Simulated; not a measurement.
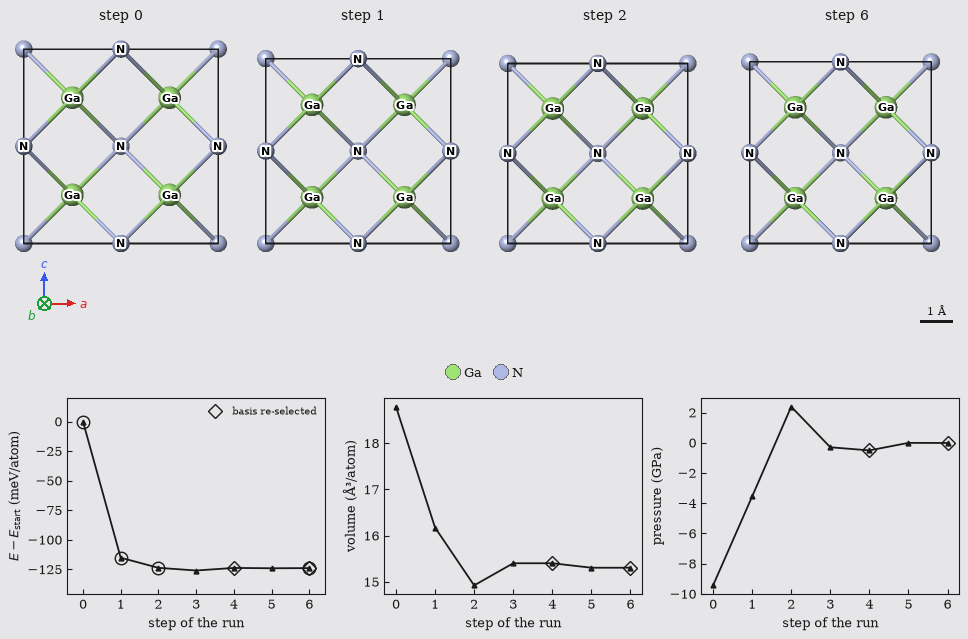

Frames of a relaxation of a crystal of Ga2N (a generated structure, set up in Fm-3m) (coarse preliminary run), marked on the history of the run. Style: ball-and-stick. Shown: the conventional cell (4 times the calculation's cell), along the b axis. Lengths and directions refer to the drawn axes.

Method: DFT PBE, scalar-relativistic, plane waves, PAW. (plane-wave cutoff 420 eV; k-point mesh 6 × 6 × 6; occupations gaussian; smearing width 0.1 eV; no spin polarisation; cell and atoms relaxed; force threshold 0.04 eV/Å; at most 70 steps)

### Describe the path.

Over 4 accepted moves (6 points after the start) the energy falls by 124 meV per atom. All forces vanish by symmetry, so only the cell relaxes. The pressure goes from −9.43 to −0.01 GPa. At 2 points the geometry stayed and the basis and grid were re-selected for the new cell (energy shift of 2.2 meV per atom at most each time). No atom moves by more than 0.005 Å relative to the cell. The volume changes by −18.5 %, with a = b = c 6.087 → 5.684 Å (−6.6 %). Near-neighbour distances that change, for instance: Ga–N 2.636 → 2.461 Å. The space group stays Fm-3m (No. 225). Energy changes below include the shifts from bases selected anew. From step 0 to 1: volume −13.9 %, energy −115 meV per atom. From step 1 to 2: volume −7.7 %, energy −8.5 meV per atom. From step 2 to 6: volume +2.6 %, energy −0.2 meV per atom.

```
step  E − E(0), meV/atom  pressure, GPa  volume, Å³/atom                      note
   0                0.00          -9.43           18.792                          
   1             -115.13          -3.55           16.175                          
   2             -123.67           2.39           14.924                          
   3             -125.94          -0.30           15.404                          
   4             -123.76          -0.50           15.404  same geometry, new basis
   5             -124.04           0.00           15.307                          
   6             -123.90          -0.01           15.307  same geometry, new basis
```

Time and hardware: the PBE cell relaxation behind this (3 atoms in its input) needed 7.9 s of wall time on one thread of Arm Neoverse V1, with a peak memory of 0.31 GiB. Launch command: `dft run input.yaml --threads 1 --pin off --max-ram 2560MiB --backend cpu --events-out ev --progress --plain --runs-dir out`. The host was shared, and the program was a development build.
